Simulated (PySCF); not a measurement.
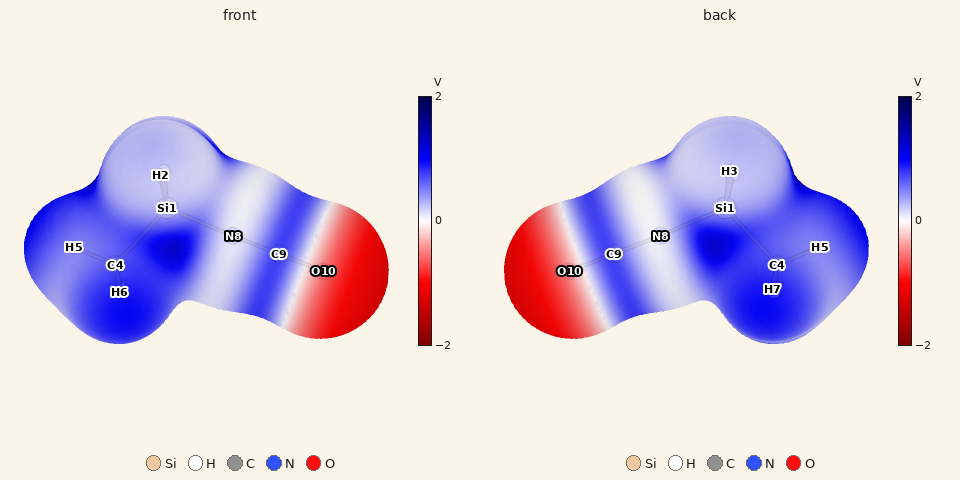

Figure 1: C$_{2}$H$_{5}$NOSi (SiH2Me(NCO)). The electrostatic potential painted on the density surface at 0.002 e/bohr³, seen from the front and from behind; the colour scale runs from red (negative) to blue (positive).

Geometry: PBE0-D3(BJ)/def2-SVP.

Theory: wB97X-D/def2-SVPD, SCF density, gas phase (PySCF 2.14.0).

The calculation's input:

```
{"job": {"kind": "uv", "xc": "wB97X-D", "basis": "def2-SVPD", "ip": true, "nstates": 10}, "charge": 0, "multiplicity": 1}
Si     0.701967     0.019132     0.441552
H      0.751978     0.025377     1.932937
H      2.090638    -0.081604    -0.095754
C     -0.163098     1.540460    -0.206447
H      0.367603     2.449722     0.117910
H     -1.195389     1.590572     0.171880
H     -0.197266     1.534018    -1.306358
N     -0.159995    -1.395784    -0.051329
C     -0.747366    -2.393088    -0.351855
O     -1.324412    -3.365556    -0.648116
```

Command:

```sh
OMP_NUM_THREADS=1 python probes_run.py task.json out
```

### Which sites attract a positive test charge, and which a negative one?

A positive charge is drawn to the negative regions and a negative charge to the positive ones. The most negative region (about −1.2 V) lies over O10, the most positive (about +1.5 V) over Si1. O10 is a likely acceptor of a hydrogen bond.

### How polar is the molecule by this calculation?

Its dipole moment is 2.83 D.

The TDDFT wB97X-D/def2-SVPD run behind this (10 atoms in its input) took 41 s of wall time on one thread of Arm Neoverse V2, with a peak memory of 0.67 GiB. The host was shared with other jobs.
